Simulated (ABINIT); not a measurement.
# Beyond one shot: CsPbCl3 (Pm-3m)

Aim: iterate the self-energy on CsPbCl3 (Pm-3m) and follow the gap from cycle to cycle.

Method: PBE and many-body steps on it, plane waves, in ABINIT 10.8.3.

## (1) Starting point

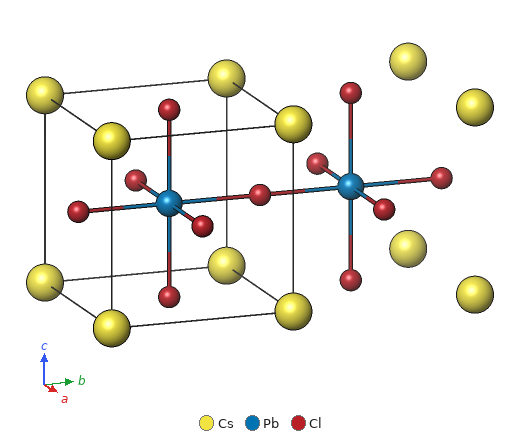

The cell as given, slightly off an axis (caesium yellow, lead blue, chlorine red). 1×2×1 cells are drawn. Some periodic images of atoms are drawn too.

The cell and positions come from the Crystallography Open Database and are kept as given unless a step says otherwise. Spin-orbit coupling is left out unless a step names it.

## (2) Empty states on the mesh, 2×2×2 mesh, 172 bands

This step: ABINIT 10.8.3; DFT, PBE, plane waves, norm-conserving pseudopotentials.

The sums over transitions need many empty states on a uniform mesh; this step solves for them.

The input, run.abi:

```
acell 3*1.0 Angstrom
rprim 
  5.605000000000 0.000000000000 0.000000000000
  0.000000000000 5.605000000000 0.000000000000
  0.000000000000 0.000000000000 5.605000000000
ntypat 3
znucl 55 82 17
natom 5
typat 1 2 3 3 3
xred 
  0.000000000000 0.000000000000 0.000000000000
  0.500000000000 0.500000000000 0.500000000000
  0.500000000000 0.500000000000 0.000000000000
  0.000000000000 0.500000000000 0.500000000000
  0.500000000000 0.000000000000 0.500000000000
pp_dirpath "pseudos"
pseudos "Cs.upf, Pb.upf, Cl.upf"
ecut 32
ngkpt 2 2 2
nshiftk 1
shiftk 0 0 0
kptopt 1
chksymbreak 0
iscf -2
irdden 1
istwfk *1
nband 172
nbdbuf 14
tolwfr 1e-09
nstep 60
prtvol 0
indata_prefix "in"
outdata_prefix "out"
tmpdata_prefix "tmp"
```

Started as:

```console
$ OMP_NUM_THREADS=1 mpirun -n 4 abinit run.abi > log
```

Numbers of over 12 decimals in the logs are rounded to 6 here.

Log:

```text
.Version 10.8.3 of ABINIT. v10.8.2 released Aug 2026.

 Symmetries : space group Pm -3 m (#221); Bravais cP (primitive cubic)
[... echo of the input left out ...]
== DATASET  1 ==================================================================
-   mpi_nproc: 4, omp_nthreads: 1 (-1 if OMP is not activated)

--- !DatasetInfo
iteration_state: {dtset: 1, }
dimensions: {natom: 5, nkpt: 4, mband: 172, nsppol: 1, nspinor: 1, nspden: 1, mpw: 10280, }
cutoff_energies: {ecut:  32.0, pawecutdg:  -1.0, }
[...]
1.61115    1.63746    1.63746    1.63746    1.64265    1.64265    1.64265    1.65506
   1.65506    1.65506    1.66051    1.70030    1.70030    1.70032    1.70351    1.70351
   1.70352    1.70386    1.70386    1.73818
 prteigrs : prtvol=0 or 1, do not print more k-points.

== END DATASET(S) ==============================================================
================================================================================

 -outvars: echo values of variables after computation  --------
            nband         172
             nkpt           4
          spgroup         221
 [... the other variables as echoed above ...]

 Calculation completed.
```

Wall time 94 s (4 MPI ranks of Arm Neoverse V1, shared host); peak memory 0.5 GiB.

This step gave:

```yaml
gap: 1.932 eV
k_of_the_valence_top: 0.5, 0.5, 0.5
k_of_the_conduction_bottom: 0.5, 0.5, 0.5
least_direct_gap: 1.932 eV
k_points_computed: 4
lowest_point_of_the_top_converged_band_above_the_valence_top: 40.72 eV
```

On this mesh the gap is 1.932 eV.

The density comes from a self-consistent run that is not shown.

## (3) Screening, 2×2×2 mesh, 158 bands, screening to 108.8 eV

The RPA dielectric matrix is built and inverted for each q.

This step: RPA screening on PBE, plane waves, norm-conserving pseudopotentials.

Changes to run.abi since step 2:

```diff
@@ -23,10 +23,11 @@
 chksymbreak 0
-iscf -2
-irdden 1
 istwfk *1
-nband 172
-nbdbuf 14
-tolwfr 1e-09
-nstep 60
-prtvol 0
+occopt 1
+irdwfk 1
+optdriver 3
+nband 158
+ecuteps 4
+inclvkb 2
+awtr 1
+symchi 1
 indata_prefix "in"
```

Log:

```text
.Version 10.8.3 of ABINIT. v10.8.2 released Aug 2026.

 Symmetries : space group Pm -3 m (#221); Bravais cP (primitive cubic)
[... echo of the input left out ...]
== DATASET  1 ==================================================================
-   mpi_nproc: 4, omp_nthreads: 1 (-1 if OMP is not activated)

--- !DatasetInfo
iteration_state: {dtset: 1, }
dimensions: {natom: 5, nkpt: 4, mband: 158, nsppol: 1, nspinor: 1, nspden: 1, mpw: 10280, }
cutoff_energies: {ecut:  32.0, pawecutdg:  -1.0, }
electrons: {nelect:   5.20000000E+01, charge:   0.00000000E+00, occopt:   1.00000000E+00, tsmear:   1.00000000E-02, }

 SCREENING: Calculation of the susceptibility and dielectric matrices

 Based on a program developped by R.W. Godby, V. Olevano, G. Onida, and L. Reining.
 Incorporated in ABINIT by V. Olevano, G.-M. Rignanese, and M. Torrent.
.Using double precision arithmetic ; gwpc =  8

[... cell and pseudopotentials left out ...]
--------------------------------------------------------------------------------

 ==== K-mesh for the wavefunctions ====
 Number of points in the irreducible wedge :     4
[... list of points left out ...]
 Together with 48 symmetry operations and time-reversal symmetry
 yields     8 points in the full Brillouin Zone.

 ==== Q-mesh for the screening function ====
 Number of points in the irreducible wedge :     4
[... list of points left out ...]
 Together with 48 symmetry operations and time-reversal symmetry
 yields     8 points in the full Brillouin Zone.

 setmesh: FFT mesh size selected  =    40x   40x   40
          total number of points  =        64000

 vcoul_init : cutoff-mode = AUXILIARY_FUNCTION
 q-points for optical limit:   1
     1)      0.000010    0.000020    0.000030

- screening: taking advantage of time-reversal symmetry
- Maximum band index for partially occupied states nbvw = 26
- Remaining bands to be divided among processors   nbcw = 132
- Number of bands treated by each node ~33

 Number of electrons calculated from density =   52.0000; Expected =   52.0000
 average of density, n =  0.043760
 r_s =    1.7604
 omega_plasma =   20.1788 [eV]

 calculating chi0 at frequencies [eV] :
  1    0.000000E+00    0.000000E+00
  2    0.000000E+00    2.017881E+01

--------------------------------------------------------------------------------
  q-point number  1        q = ( 0.000000, 0.000000, 0.000000) [r.l.u.]
--------------------------------------------------------------------------------
[... chi0 elements left out ...]
 For q-point:  0.000010 0.000020 0.000030
  dielectric constant =   7.2157
  dielectric constant without local fields =   8.2130

  Average fulfillment of the sum rule on Im[epsilon] for q-point    1 :     60.92  [%]
[... wings left out ...]
  q-point number  2        q = ( 0.500000, 0.000000, 0.000000) [r.l.u.]
--------------------------------------------------------------------------------
[... chi0 elements left out ...]
  Average fulfillment of the sum rule on Im[epsilon] for q-point    2 :     67.84  [%]

 [... 2 further q-points ...]
```

Wall time 60 s (4 MPI ranks); peak memory 1.9 GiB.

Numbers from this step:

- ε∞ with local fields, on this mesh, along the program's q direction: 7.216
- the same without local fields: 8.213
- plasma frequency: 20.18 eV
- plane waves in the screening matrix: 461

Local fields lower ε∞ by 12 %. On a Γ-centred mesh this coarse the value itself is usually too large, while a short band sum pulls it down.

## (4) G0W0

The self-energy is evaluated for the states that the input lists, and the levels follow from it, in one-shot runs by the linearised quasiparticle equation.

This step: G0W0 on PBE, plane waves, norm-conserving pseudopotentials.

Changes to run.abi since step 3:

```diff
@@ -26,8 +26,17 @@
 irdwfk 1
-optdriver 3
+optdriver 4
 nband 158
+gwcalctyp 0
+ecutsigx 32
+symsigma 1
+nkptgw 2
+kptgw 
+  0.5000000000 0.5000000000 0.5000000000
+  0.0000000000 0.0000000000 0.0000000000
+bdgw 
+  23 29
+  24 29
 ecuteps 4
-inclvkb 2
-awtr 1
-symchi 1
+irdscr 1
+ppmodel 1
 indata_prefix "in"
```

Log:

```text
.Version 10.8.3 of ABINIT. v10.8.2 released Aug 2026.

 Symmetries : space group Pm -3 m (#221); Bravais cP (primitive cubic)
[... echo of the input left out ...]
== DATASET  1 ==================================================================
-   mpi_nproc: 4, omp_nthreads: 1 (-1 if OMP is not activated)

--- !DatasetInfo
iteration_state: {dtset: 1, }
dimensions: {natom: 5, nkpt: 4, mband: 158, nsppol: 1, nspinor: 1, nspden: 1, mpw: 10280, }
cutoff_energies: {ecut:  32.0, pawecutdg:  -1.0, }
electrons: {nelect:   5.20000000E+01, charge:   0.00000000E+00, occopt:   1.00000000E+00, tsmear:   1.00000000E-02, }

 SIGMA: Calculation of the GW corrections

 Based on a program developped by R.W. Godby, V. Olevano, G. Onida, and L. Reining.
 Incorporated in ABINIT by V. Olevano, G.-M. Rignanese, and M. Torrent.
.Using double precision arithmetic ; gwpc =  8

[... cell and pseudopotentials left out ...]
--------------------------------------------------------------------------------

 ==== K-mesh for the wavefunctions ====
 Number of points in the irreducible wedge :     4
[... list of points left out ...]
 Together with 48 symmetry operations and time-reversal symmetry
 yields     8 points in the full Brillouin Zone.

 ==== Q-mesh for screening function ====
 Number of points in the irreducible wedge :     4
[... list of points left out ...]
 Together with 48 symmetry operations and time-reversal symmetry
 yields     8 points in the full Brillouin Zone.

 vcoul_init : cutoff-mode = AUXILIARY_FUNCTION
 q-points for optical limit:   1
     1)      0.000010    0.000020    0.000030
 setmesh: FFT mesh size selected  =    54x   54x   54
          total number of points  =       157464

 Number of electrons calculated from density =   52.0000; Expected =   52.0000
 average of density, n =  0.043760
 r_s =    1.7604
 omega_plasma =   20.1788 [eV]

 === KS Band Gaps ===
  >>>> For spin  1
   Minimum direct gap =   1.9318 [eV], located at k-point      :   0.5000  0.5000  0.5000
   Fundamental gap    =   1.9318 [eV], Top of valence bands at :   0.5000  0.5000  0.5000
                                       Bottom of conduction at :   0.5000  0.5000  0.5000
 SIGMA fundamental parameters:
 PLASMON POLE MODEL  1
 number of plane-waves for SigmaX                10251
 number of plane-waves for SigmaC and W            461
 number of plane-waves for wavefunctions         10251
 number of bands                                   158
 number of independent spin polarizations            1
 number of spinorial components                      1
 number of k-points in IBZ                           4
 number of q-points in IBZ                           4
 number of symmetry operations                      48
 number of k-points in BZ                            8
 number of q-points in BZ                            8
 number of frequencies for dSigma/dE                 9
 frequency step for dSigma/dE [eV]                0.25
 number of omega for Sigma on real axis              0
 max omega for Sigma on real axis  [eV]           0.00
 zcut for avoiding poles [eV]                     0.10

 EPSILON^-1 parameters (SCR file):
 dimension of the eps^-1 matrix on file            461
 dimension of the eps^-1 matrix used               461
 number of plane-waves for wavefunctions         10251
 number of bands                                   158
 number of q-points in IBZ                           4
 number of frequencies                               2
 number of real frequencies                          1
 number of imag frequencies                          1

 matrix elements of self-energy operator (all in [eV])

 Perturbative Calculation

--- !SelfEnergy_ee
iteration_state: {dtset: 1, }
kpoint     : [   0.500,    0.500,    0.500, ]
spin       : 1
KS_gap     :    1.932
QP_gap     :    3.169
Delta_QP_KS:    1.237
data: !SigmaeeData |
     Band     E0 <VxcDFT>   SigX SigC(E0)      Z dSigC/dE  Sig(E)    E-E0       E
       23   0.573 -14.257 -18.504   3.103   0.774  -0.291 -15.142  -0.886  -0.313
       24   0.573 -14.257 -18.504   3.103   0.774  -0.291 -15.142  -0.886  -0.313
       25   0.573 -14.257 -18.504   3.103   0.774  -0.291 -15.142  -0.886  -0.313
       26   2.787 -15.725 -17.975   1.834   0.795  -0.257 -16.056  -0.331   2.456
       27   4.719 -10.379  -6.296  -2.982   0.823  -0.215  -9.473   0.906   5.625
       28   4.719 -10.379  -6.296  -2.982   0.823  -0.215  -9.473   0.906   5.625
[...]
--- !SelfEnergy_ee
iteration_state: {dtset: 1, }
kpoint     : [   0.000,    0.000,    0.000, ]
spin       : 1
KS_gap     :    5.879
QP_gap     :    7.114
Delta_QP_KS:    1.235
data: !SigmaeeData |
     Band     E0 <VxcDFT>   SigX SigC(E0)      Z dSigC/dE  Sig(E)    E-E0       E
[...]
27   6.131  -6.348  -2.686  -3.248   0.844  -0.185  -5.998   0.349   6.480
       28   7.070  -6.633  -2.878  -3.128   0.844  -0.185  -6.104   0.529   7.600
       29   7.070  -6.633  -2.878  -3.128   0.844  -0.185  -6.104   0.529   7.600

== END DATASET(S) ==============================================================
================================================================================

 -outvars: echo values of variables after computation  --------
           etotal      0.0000000000E+00
            nband         158
             nkpt           4
          spgroup         221
 [... the other variables as echoed above ...]

 Calculation completed.
```

The job ended after 27 s (4 MPI ranks; peak memory 1.5 GiB; 1.8 min of CPU time).

Numbers from this step:

```
G0W0 gap on the points computed              : 3.169 eV
starting gap on the mesh                     : 1.932 eV
k of the valence top                         : 0.5, 0.5, 0.5
k of the conduction bottom                   : 0.5, 0.5, 0.5
Z at the valence top                         : 0.795
Z at the conduction bottom                   : 0.823
least direct G0W0 gap on the computed points : 3.169 eV
```

The gap on the mesh goes from 1.93 eV to 3.17 eV, a correction of +1.24 eV.

## (5) Self-consistent COHSEX, cycle 1

This step: self-consistent COHSEX on PBE, plane waves, norm-conserving pseudopotentials.

Changes to run.abi since step 4:

```diff
@@ -28,15 +28,19 @@
 nband 158
-gwcalctyp 0
+gwcalctyp 27
 ecutsigx 32
-symsigma 1
-nkptgw 2
+symsigma 0
+nkptgw 4
 kptgw 
+  0.0000000000 0.0000000000 0.0000000000
+  0.5000000000 0.0000000000 0.0000000000
+  0.5000000000 0.5000000000 0.0000000000
   0.5000000000 0.5000000000 0.5000000000
-  0.0000000000 0.0000000000 0.0000000000
 bdgw 
-  23 29
-  24 29
+  14 63
+  14 63
+  14 63
+  14 63
 ecuteps 4
 irdscr 1
-ppmodel 1
+rhoqpmix 0.3
 indata_prefix "in"
```

Log:

```text
.Version 10.8.3 of ABINIT. v10.8.2 released Aug 2026.

 Symmetries : space group Pm -3 m (#221); Bravais cP (primitive cubic)
[... echo of the input left out ...]
== DATASET  1 ==================================================================
-   mpi_nproc: 4, omp_nthreads: 1 (-1 if OMP is not activated)

--- !DatasetInfo
iteration_state: {dtset: 1, }
dimensions: {natom: 5, nkpt: 4, mband: 158, nsppol: 1, nspinor: 1, nspden: 1, mpw: 10280, }
cutoff_energies: {ecut:  32.0, pawecutdg:  -1.0, }
electrons: {nelect:   5.20000000E+01, charge:   0.00000000E+00, occopt:   1.00000000E+00, tsmear:   1.00000000E-02, }

 SIGMA: Calculation of the GW corrections

 Based on a program developped by R.W. Godby, V. Olevano, G. Onida, and L. Reining.
 Incorporated in ABINIT by V. Olevano, G.-M. Rignanese, and M. Torrent.
.Using double precision arithmetic ; gwpc =  8

[... cell and pseudopotentials left out ...]
--------------------------------------------------------------------------------

 ==== K-mesh for the wavefunctions ====
 Number of points in the irreducible wedge :     4
[... list of points left out ...]
 Together with 48 symmetry operations and time-reversal symmetry
 yields     8 points in the full Brillouin Zone.

 ==== Q-mesh for screening function ====
 Number of points in the irreducible wedge :     4
[... list of points left out ...]
 Together with 48 symmetry operations and time-reversal symmetry
 yields     8 points in the full Brillouin Zone.

 vcoul_init : cutoff-mode = AUXILIARY_FUNCTION
 q-points for optical limit:   1
     1)      0.000010    0.000020    0.000030
 setmesh: FFT mesh size selected  =    54x   54x   54
          total number of points  =       157464

 Number of electrons calculated from density =   52.0000; Expected =   52.0000
[...]
--- !SelfEnergy_ee
iteration_state: {dtset: 1, }
kpoint     : [   0.500,    0.500,    0.000, ]
spin       : 1
KS_gap     :    3.337
QP_gap     :    5.618
Delta_QP_KS:    2.282
data: !SigmaeeData |
     Band     E_DFT   <VxcDFT>   E(N-1)  <Hhartree>   SigX  SigC[E(N-1)]    Z     dSigC/dE  Sig[E(N)]  DeltaE  E(N)_pert E(N)_diago
[...]
--- !SelfEnergy_ee
iteration_state: {dtset: 1, }
kpoint     : [   0.500,    0.500,    0.500, ]
spin       : 1
KS_gap     :    1.932
QP_gap     :    3.997
Delta_QP_KS:    2.065
data: !SigmaeeData |
     Band     E_DFT   <VxcDFT>   E(N-1)  <Hhartree>   SigX  SigC[E(N-1)]    Z     dSigC/dE  Sig[E(N)]  DeltaE  E(N)_pert E(N)_diago
[...]
62    17.570   -10.354    17.570    27.924    -3.238    -6.161     1.000     0.000    -9.399     0.955    18.525    18.671
       63    17.657    -9.366    17.657    27.023    -3.379    -5.611     1.000     0.000    -8.990     0.376    18.033    18.671

 New Fermi energy :        8.898785E-02 Ha ,    2.421483E+00 eV

 === QP Band Gaps ===
  >>>> For spin  1
   Minimum direct gap =   3.9662 [eV], located at k-point      :   0.5000  0.5000  0.5000
   Fundamental gap    =   3.9662 [eV], Top of valence bands at :   0.5000  0.5000  0.5000
                                       Bottom of conduction at :   0.5000  0.5000  0.5000

 writing QP data on file : out_QPS

 Convergence of QP corrections
 >>>>> For spin  1 <<<<<
.  kptgw no:  1; Maximum DeltaE = (   0.000   0.000) for band index:  3
.  kptgw no:  2; Maximum DeltaE = (   0.709   0.000) for band index:  3
.  kptgw no:  3; Maximum DeltaE = (   1.877   0.000) for band index:  3
.  kptgw no:  4; Maximum DeltaE = (   0.287   0.000) for band index:  4

== END DATASET(S) ==============================================================
================================================================================

 -outvars: echo values of variables after computation  --------
           etotal      0.0000000000E+00
            nband         158
             nkpt           4
          spgroup         221
 [... the other variables as echoed above ...]

 Calculation completed.
```

It took 85 s on 4 MPI ranks; peak memory 3.4 GiB; 5.7 min of CPU time.

Numbers from this step:

| Property | Result |
| --- | --- |
| quasiparticle gap on the mesh | 3.967 eV |
| gap of the density functional on the mesh | 1.932 eV |
| k of the valence top | 0.5, 0.5, 0.5 |
| k of the conduction bottom | 0.5, 0.5, 0.5 |
| Z at the valence top | 1 |
| Z at the conduction bottom | 1 |
| least direct quasiparticle gap on the computed points | 3.967 eV |

Against G0W0 in ABINIT (2×2×2 mesh, 158 bands, screening to 108.8 eV, Godby-Needs plasmon pole), the gap moves by +0.798 eV.

(Continued in part 2 of 4.)

[Paths, hosts, dates, memory and timing lines, banners, echoed tables and standing remarks are left out of the program output.]

[Logs are printed without paths, hosts, clocks, repeated set-up lines and the standing remarks that a program may print on its own settings, such as how far it seeks lower states.]

[Runs of the session that timed out or met a known fault of the program may be left out.]

[Hosts, paths, dates, database ids (printed as entryN), source tags and the programs' standing remarks are cut or masked in the printed files.]

[G0W0 gaps are taken among the corrected bands and points alone; a level outside them can change the order at an edge.]

[Where the unnamed code stands beside ABINIT at settings called matched, ABINIT's density can come from a denser mesh and the files from another edition; pairs whose starting gaps differed by over 0.03 eV were left out, so agreement reads better than it is.]
